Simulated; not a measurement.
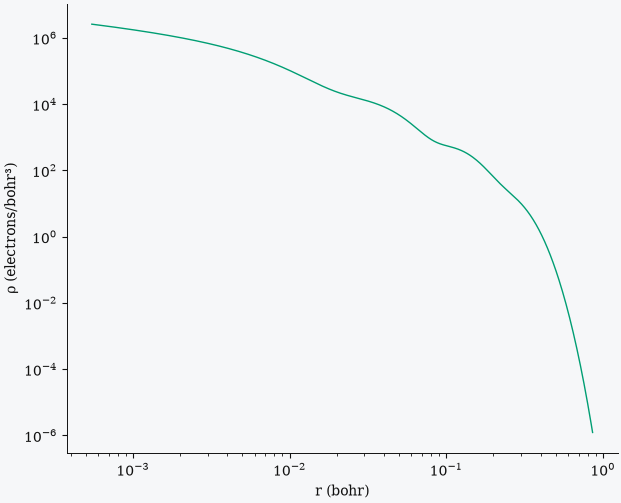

U⁷²⁺ (Z = 92, 20 electrons); electrons: [Ar] 4s2. Computed with the in-house radial solver: scalar-relativistic Kohn-Sham, r2SCAN, spin-unpolarised, spherical densities, finite nucleus.

The plot shows the electron density ρ(r) on a logarithmic scale.

Question: Describe it and give its main numbers.

Answer: The density falls from 2.6×10⁶ electrons/bohr³ at the inner end (r = 0.00055 bohr) to 0.001 at r = 0.654 bohr, a common measure of the size of an atom or ion. The highest occupied orbital, 4s (⟨r⟩ = 0.267 bohr, −5569 eV), is also the most diffuse and sets the fall-off far out: over the last part drawn ln ρ falls by 33 per bohr, against 2√(−2ε) = 40 for the pure exponential. The steps in the slope mark the shells; the radial density has its minima at 0.017 and 0.088 bohr.

Timing: the run behind this took 0.06 s of wall time on one thread (processor not recorded).
